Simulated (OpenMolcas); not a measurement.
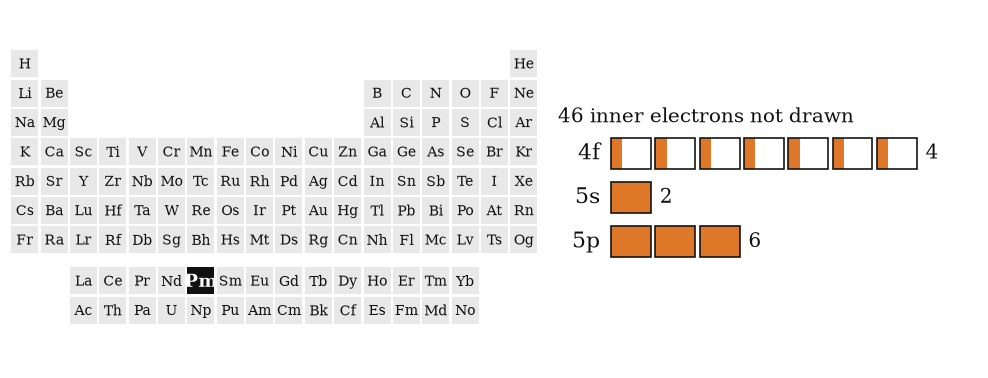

Left, the place of promethium in the periodic table; right, the outer shells of the leading configuration of the lowest level: a box for each of the 2l + 1 orbitals, shaded by the share of the shell that is filled, with the electron count at the right.

Multiconfigurational calculation: Pm³⁺ complex (part 1 of 2)

- system: Pm³⁺ with 6 ligands (Cl; octahedron, 2.73 Å), neutralised by 6 outer point charges of +0.5 e, whose field is part of the energies.
- method: state-averaged CASSCF, active space 4 electrons in the shell 4f, basis ANO-RCC-VDZP on the metal and ANO-RCC-VDZP on the ligands, DKH2 scalar Hamiltonian, spin-orbit coupling by RASSI with atomic mean-field integrals (OpenMolcas)

## Summary

- outcome: converged
- energy of the lowest spin-free term: −12779.01357 hartree
- energy of the lowest spin-orbit level: −12779.03303 hartree
- largest spread among components of a term: 0.1 cm⁻¹
- hardware: 1 thread of Arm Neoverse V1, 24 GiB of memory available, shared host
- wall time: 1.9 min
- peak memory: 0.6 GiB

## Remarks

Without dynamic correlation the splittings between terms come out too large, often by 20 to 50 %. Caveats: high states of lower spin left out of the spin-orbit mixing; distances are set from ionic radii, not optimised; spin-free states above about 39,000 cm⁻¹ are left out of the spin-orbit step.

## Input
```
&GATEWAY
Coord
7

Pm 0.0 0.0 0.0
Cl 2.730000 0.000000 0.000000
Cl 0.000000 2.730000 0.000000
Cl -2.730000 0.000000 0.000000
Cl 0.000000 -2.730000 0.000000
Cl 0.000000 0.000000 2.730000
Cl 0.000000 0.000000 -2.730000
Basis=Pm.ANO-RCC-VDZP,Cl.ANO-RCC-VDZP
Group=XYZ
NoMove
AngMom=0.0 0.0 0.0
AMFI
RICD
XField
3 Angstrom 0
5.930000 0.000000 0.000000 0.500000
0.000000 5.930000 0.000000 0.500000
0.000000 0.000000 5.930000 0.500000
&SEWARD
&RASSCF
FileOrb=start.orb
Symmetry=1
Spin=5
nActEl=4 0 0
Inactive=42 39
Ras2=0 7
CIRoot=35 35 1
SDav=35
CIMx=300
Iter=150 100
PrWF=0.3
OrbListing=Nothing
MaxOrb=0
LevShft=1.0
>>> COPY $Project.JobIph JOB001
&RASSCF
FileOrb=start.orb
Symmetry=1
Spin=3
nActEl=4 0 0
Inactive=42 39
Ras2=0 7
CIRoot=162 162 1
SDav=210
CIMx=300
Iter=150 100
PrWF=0.3
OrbListing=Nothing
MaxOrb=0
CIOnly
LevShft=1.0
>>> COPY $Project.JobIph JOB002
&RASSCF
FileOrb=start.orb
Symmetry=1
Spin=1
nActEl=4 0 0
Inactive=42 39
Ras2=0 7
CIRoot=162 162 1
SDav=196
CIMx=300
Iter=150 100
PrWF=0.3
OrbListing=Nothing
MaxOrb=0
CIOnly
LevShft=1.0
>>> COPY $Project.JobIph JOB003
&RASSI
NrOfJobIphs=3 32 106 31
1 2 3 4 5 6 7 8 9 10 11 12 13 14 15 16 17 18 19 20 21 22 23 24 25 26 27
28 29 30 31 32
1 2 3 4 5 6 7 8 9 10 11 12 13 14 15 16 17 18 19 20 21 22 23 24 25 26 27
28 29 30 31 32 33 34 35 36 37 38 39 40 41 42 43 44 45 46 47 48 49 50 51
52 53 54 55 56 57 58 59 60 61 62 63 64 65 66 67 68 69 70 71 72 73 74 75
76 77 78 79 80 81 82 83 84 85 86 87 88 89 90 91 92 93 94 95 96 97 98 99
100 101 102 103 104 105 106
1 2 3 4 5 6 7 8 9 10 11 12 13 14 15 16 17 18 19 20 21 22 23 24 25 26 27
28 29 30 31
IphNames
JOB001
JOB002
JOB003
EJob
SpinOrbit
DIPRint=1.0
SOCoupling=1000.0
Subsets=2
Property=9
'ANGMOM' 1 'ANGMOM' 2 'ANGMOM' 3 'MLTPL  1' 1 'MLTPL  1' 2 'MLTPL  1' 3
'AMFI' 1 'AMFI' 2 'AMFI' 3
SOProperty=3
'ANGMOM' 1 'ANGMOM' 2 'ANGMOM' 3
```

The file start.orb holds starting orbitals from an earlier step. A driver script formed the levels outside the program, from RASSI's spin-orbit matrix and the active-space energies, averaged over the components of each term or state.

Launched with:
```bash
OMP_NUM_THREADS=1 MOLCAS_MEM=2457 MOLCAS_PROJECT=a pymolcas a.inp > a.log  # once for each step of the input, in one work folder
```

## Output (extracts)
```
--- SEWARD ---
Basis set label: PM.ANO-RCC...7S6P4D2F1G.

      Electronic valence basis set:
      ------------------
      Associated Effective Charge  61.000000 au
      Associated Actual Charge     61.000000 au
      Nuclear Model: Point charge

      Shell  nPrim  nBasis  Cartesian Spherical Contaminant
         s      25       7        X
         p      22       6        X
         d      15       4                 X
         f      11       2                 X
         g       4       1                 X
                  Relativistic Douglas-Kroll-Hess integrals:
                    - DKH order of Hamiltonian: 2
                    - DKH order of Properties : 0
                  Atomic mean-field integrals
--- RASSCF ---
Wave function specifications:
      -----------------------------

      Number of closed shell electrons         162
      Number of electrons in active shells       4
      Max number of holes in RAS1 space          0
      Max nr of electrons in RAS3 space          0
      Number of inactive orbitals               81
      Number of active orbitals                  7
      Number of secondary orbitals              88
      Spin quantum number                      2.0
      State symmetry                             1
Orbital specifications:
      -----------------------

      Symmetry species                           1   2
                                                ag  au
      Frozen orbitals                            0   0
      Inactive orbitals                         42  39
      Active orbitals                            0   7
      RAS1 orbitals                              0   0
      RAS2 orbitals                              0   7
      RAS3 orbitals                              0   0
      Secondary orbitals                        48  40
      Deleted orbitals                           0   0
      Number of basis functions                 90  86
      Number of CSFs                            35
      Number of root(s) required                35
      Iter CI   SX   CI       RASSCF       Energy    max ROT     max BLB   max BLB  Level Ln srch  Step   QN
          iter iter root      energy       change     param      element    value   shift minimum  type update
 Nr of preliminary CI iterations:   1
      Total energies have been shifted. Add               -12000.00 au
        1   1    9    0  -778.41311161    0.00E+00  -6.10E-02   10  57 2 -2.58E-01*  0.98   0.00    SX    NO
        2   1   10    0  -778.82754463   -4.14E-01* -4.51E-02   42  45 1  1.27E-01*  0.71   0.00    SX    NO
        3   1   10    0  -778.91981686   -9.23E-02*  2.46E-02   42  45 1  7.13E-02*  0.73   0.00    SX    NO
        4   1    9    0  -778.93713259   -1.73E-02* -1.27E-02   42  45 1  3.82E-02*  0.76   0.00    SX    NO
        5   1    9    0  -778.94190333   -4.77E-03*  1.50E-02   42  45 1  2.23E-02*  0.77   2.27    LS   YES
        6   1    9    0  -778.94409135   -2.19E-03* -2.91E-03   12  45 1  8.97E-03*  0.77   1.08    QN   YES
        7   1    8    0  -778.94445378   -3.62E-04*  1.80E-03   17  54 2 -3.33E-03*  0.78   1.25    QN   YES
        8   1    8    0  -778.94454568   -9.19E-05*  7.72E-04   17  54 2 -1.22E-03*  0.78   1.23    QN   YES
        9   1    7    0  -778.94455847   -1.28E-05*  4.61E-04   17  54 2 -5.02E-04*  0.78   1.44    QN   YES
       10   1    6    0  -778.94456186   -3.39E-06* -1.78E-04   17  57 2 -2.16E-04*  0.78   1.32    QN   YES
       11   1    6    0  -778.94456255   -6.88E-07*  6.56E-05   33  78 2  1.24E-04*  0.78   1.42    QN   YES
       12   1    5    0  -778.94456270   -1.53E-07*  2.05E-05   15  60 2  4.27E-05   0.78   1.30    QN   YES
       13   1    5    0  -778.94456272   -1.83E-08*  6.54E-06   10  54 2 -1.26E-05   0.78   1.27    QN   YES
       14   1    4    0  -778.94456272   -2.26E-09   2.44E-06   33  78 2 -5.11E-06   0.78   1.30    QN   YES
      Convergence after 14 iterations
       15   1    4    0  -778.94456272   -3.47E-10   2.44E-06   15  60 2 -2.15E-06   0.78   1.30    QN   YES
      Natural orbitals and occupation numbers for root  1
      sym 2:   0.304183   0.173734   0.826523   0.179894   0.925731   0.823627   0.766308
      Natural orbitals and occupation numbers for root  2
      sym 2:   0.921159   0.337305   0.690584   0.263191   0.787136   0.823093   0.177531
      Natural orbitals and occupation numbers for root  3
      sym 2:   0.918476   0.182701   0.264084   0.337715   0.787821   0.821376   0.687827
::    RASSCF root number  1 Total energy: -12779.01357008
::    RASSCF root number  2 Total energy: -12779.01357008
::    RASSCF root number  3 Total energy: -12779.01357008
::    RASSCF root number  4 Total energy: -12779.01348437
::    RASSCF root number  5 Total energy: -12779.01336843
::    RASSCF root number  6 Total energy: -12779.01336843
::    RASSCF root number  7 Total energy: -12779.01336843
::    RASSCF root number  8 Total energy: -12779.01261230
::    RASSCF root number  9 Total energy: -12779.01261230
::    RASSCF root number 10 Total energy: -12779.01231263
::    RASSCF root number 11 Total energy: -12779.01231263
::    RASSCF root number 12 Total energy: -12779.01231263
::    RASSCF root number 13 Total energy: -12779.01193746
::    RASSCF root number 14 Total energy: -12778.94543848
::    RASSCF root number 15 Total energy: -12778.94492213
::    RASSCF root number 16 Total energy: -12778.94492213
::    RASSCF root number 17 Total energy: -12778.94492213
::    RASSCF root number 18 Total energy: -12778.94462956
::    RASSCF root number 19 Total energy: -12778.94390844
::    RASSCF root number 20 Total energy: -12778.94390844
::    RASSCF root number 21 Total energy: -12778.94390844
::    RASSCF root number 22 Total energy: -12778.90692149
::    RASSCF root number 23 Total energy: -12778.90599116
::    RASSCF root number 24 Total energy: -12778.90599116
::    RASSCF root number 25 Total energy: -12778.90599116
::    RASSCF root number 26 Total energy: -12778.90529771
::    RASSCF root number 27 Total energy: -12778.90529771
::    RASSCF root number 28 Total energy: -12778.90458432
::    RASSCF root number 29 Total energy: -12778.90458432
::    RASSCF root number 30 Total energy: -12778.90458432
--- RASSCF ---
Wave function specifications:
      -----------------------------

      Number of closed shell electrons         162
      Number of electrons in active shells       4
      Max number of holes in RAS1 space          0
      Max nr of electrons in RAS3 space          0
      Number of inactive orbitals               81
      Number of active orbitals                  7
      Number of secondary orbitals              88
      Spin quantum number                      1.0
      State symmetry                             1
Orbital specifications:
      -----------------------

      Symmetry species                           1   2
                                                ag  au
      Frozen orbitals                            0   0
      Inactive orbitals                         42  39
      Active orbitals                            0   7
      RAS1 orbitals                              0   0
      RAS2 orbitals                              0   7
      RAS3 orbitals                              0   0
      Secondary orbitals                        48  40
      Deleted orbitals                           0   0
      Number of basis functions                 90  86
      Number of CSFs                           210
      Number of root(s) required               162
      Iter CI   SX   CI       RASSCF       Energy    max ROT     max BLB   max BLB  Level Ln srch  Step   QN
          iter iter root      energy       change     param      element    value   shift minimum  type update
 Nr of preliminary CI iterations:   1
        1   1    0    0-12778.85153538    0.00E+00   0.00E+00   44  51 2 -7.23E-03*  0.00   0.00    SX    NO
      Natural orbitals and occupation numbers for root  1
      sym 2:   0.546073   0.567206   0.614007   0.532453   0.614062   0.580039   0.546159
      Natural orbitals and occupation numbers for root  2
      sym 2:   0.612588   0.567230   0.546170   0.533142   0.580767   0.611614   0.548489
      Natural orbitals and occupation numbers for root  3
      sym 2:   0.546182   0.567230   0.533155   0.611564   0.548520   0.580781   0.612569
::    RASSCF root number  1 Total energy: -12778.93162126
::    RASSCF root number  2 Total energy: -12778.93162126
::    RASSCF root number  3 Total energy: -12778.93162126
::    RASSCF root number  4 Total energy: -12778.93156595
::    RASSCF root number  5 Total energy: -12778.93156595
::    RASSCF root number  6 Total energy: -12778.93156595
::    RASSCF root number  7 Total energy: -12778.93144353
::    RASSCF root number  8 Total energy: -12778.93129319
::    RASSCF root number  9 Total energy: -12778.93129319
::    RASSCF root number 10 Total energy: -12778.93129319
::    RASSCF root number 11 Total energy: -12778.93125332
::    RASSCF root number 12 Total energy: -12778.93125332
::    RASSCF root number 13 Total energy: -12778.93122356
::    RASSCF root number 14 Total energy: -12778.93122356
::    RASSCF root number 15 Total energy: -12778.93122356
::    RASSCF root number 16 Total energy: -12778.90948118
::    RASSCF root number 17 Total energy: -12778.90948118
::    RASSCF root number 18 Total energy: -12778.90948118
::    RASSCF root number 19 Total energy: -12778.90935072
::    RASSCF root number 20 Total energy: -12778.90935072
::    RASSCF root number 21 Total energy: -12778.90815525
::    RASSCF root number 22 Total energy: -12778.90815525
::    RASSCF root number 23 Total energy: -12778.90815525
::    RASSCF root number 24 Total energy: -12778.90793303
::    RASSCF root number 25 Total energy: -12778.90793303
::    RASSCF root number 26 Total energy: -12778.90793303
::    RASSCF root number 27 Total energy: -12778.90095233
::    RASSCF root number 28 Total energy: -12778.90095233
::    RASSCF root number 29 Total energy: -12778.90095233
::    RASSCF root number 30 Total energy: -12778.90029844
--- RASSCF ---
Wave function specifications:
      -----------------------------

      Number of closed shell electrons         162
      Number of electrons in active shells       4
      Max number of holes in RAS1 space          0
      Max nr of electrons in RAS3 space          0
      Number of inactive orbitals               81
      Number of active orbitals                  7
      Number of secondary orbitals              88
      Spin quantum number                      0.0
      State symmetry                             1
Orbital specifications:
      -----------------------

      Symmetry species                           1   2
                                                ag  au
      Frozen orbitals                            0   0
      Inactive orbitals                         42  39
      Active orbitals                            0   7
      RAS1 orbitals                              0   0
      RAS2 orbitals                              0   7
      RAS3 orbitals                              0   0
      Secondary orbitals                        48  40
      Deleted orbitals                           0   0
      Number of basis functions                 90  86
      Number of CSFs                           196
      Number of root(s) required               162
      Iter CI   SX   CI       RASSCF       Energy    max ROT     max BLB   max BLB  Level Ln srch  Step   QN
          iter iter root      energy       change     param      element    value   shift minimum  type update
 Nr of preliminary CI iterations:   1
        1   1    0    0-12778.78254560    0.00E+00   0.00E+00   44  51 2 -1.24E-02*  0.00   0.00    SX    NO
      Natural orbitals and occupation numbers for root  1
      sym 2:   0.761331   0.289087   0.366727   0.297965   0.719703   0.914845   0.650342
      Natural orbitals and occupation numbers for root  2
      sym 2:   0.840715   0.289087   0.505169   0.230820   0.878996   0.677934   0.577277
      Natural orbitals and occupation numbers for root  3
      sym 2:   0.845865   0.296239   0.561380   0.225578   0.672836   0.845293   0.552808
::    RASSCF root number  1 Total energy: -12778.88192173
::    RASSCF root number  2 Total energy: -12778.88192173
::    RASSCF root number  3 Total energy: -12778.88190955
::    RASSCF root number  4 Total energy: -12778.88190955
::    RASSCF root number  5 Total energy: -12778.88190955
::    RASSCF root number  6 Total energy: -12778.88174188
::    RASSCF root number  7 Total energy: -12778.88174188
::    RASSCF root number  8 Total energy: -12778.88174188
::    RASSCF root number  9 Total energy: -12778.88135737
::    RASSCF root number 10 Total energy: -12778.88134090
::    RASSCF root number 11 Total energy: -12778.88134090
::    RASSCF root number 12 Total energy: -12778.88134090
::    RASSCF root number 13 Total energy: -12778.88133487
::    RASSCF root number 14 Total energy: -12778.88133487
::    RASSCF root number 15 Total energy: -12778.88112730
::    RASSCF root number 16 Total energy: -12778.88112730
::    RASSCF root number 17 Total energy: -12778.88112730
::    RASSCF root number 18 Total energy: -12778.86670932
::    RASSCF root number 19 Total energy: -12778.86670932
::    RASSCF root number 20 Total energy: -12778.86670932
::    RASSCF root number 21 Total energy: -12778.86666545
::    RASSCF root number 22 Total energy: -12778.86666545
::    RASSCF root number 23 Total energy: -12778.85651531
::    RASSCF root number 24 Total energy: -12778.85651531
::    RASSCF root number 25 Total energy: -12778.85651531
::    RASSCF root number 26 Total energy: -12778.85515101
::    RASSCF root number 27 Total energy: -12778.85515101
::    RASSCF root number 28 Total energy: -12778.85449603
::    RASSCF root number 29 Total energy: -12778.85449603
::    RASSCF root number 30 Total energy: -12778.85449603
```

(Continued in part 2.)
